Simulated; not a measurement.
# States layer by layer in Ti₂CCl₂ MXene under Ti₂CO₂ MXene

The density of states of Ti₂CCl₂ MXene under Ti₂CO₂ MXene, projected onto the atoms of each layer (PBE-D3(BJ), 18 × 18 k-points in the plane). Symbols along the top name the layers, the dashed line is the Fermi level. The brightest or darkest 1 % of values share one colour.

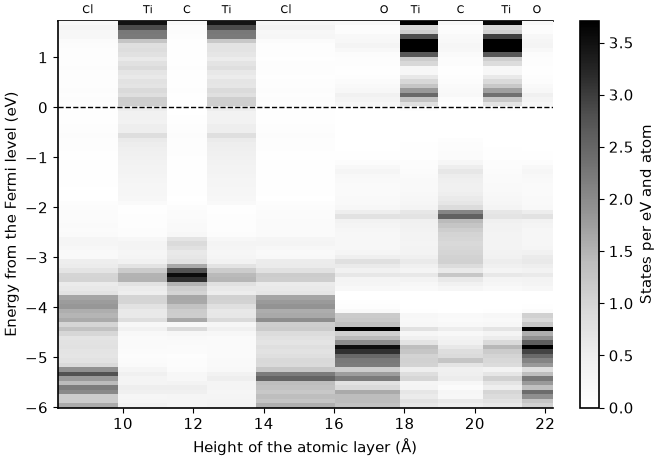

Within 1 eV of the Fermi level the Ti layers at 10.7 and 12.9 Å have the most states, 0.67 per eV and atom, and the C layer at 11.8 Å the fewest, 0.05. Only some of the empty bands were computed, so the map stops below the last of them and may lack states near its top. Both sheets share one cell in the plane, so at least one of them is strained.

The run (SCF, bands and DOS, PBE-D3(BJ), Ti2CClO, 10 atoms, k-mesh 18×18×1, cutoff 420 eV) took 39 s on 4 threads of Intel Xeon Platinum 8375C at 2.90GHz (Ice Lake), shared host.
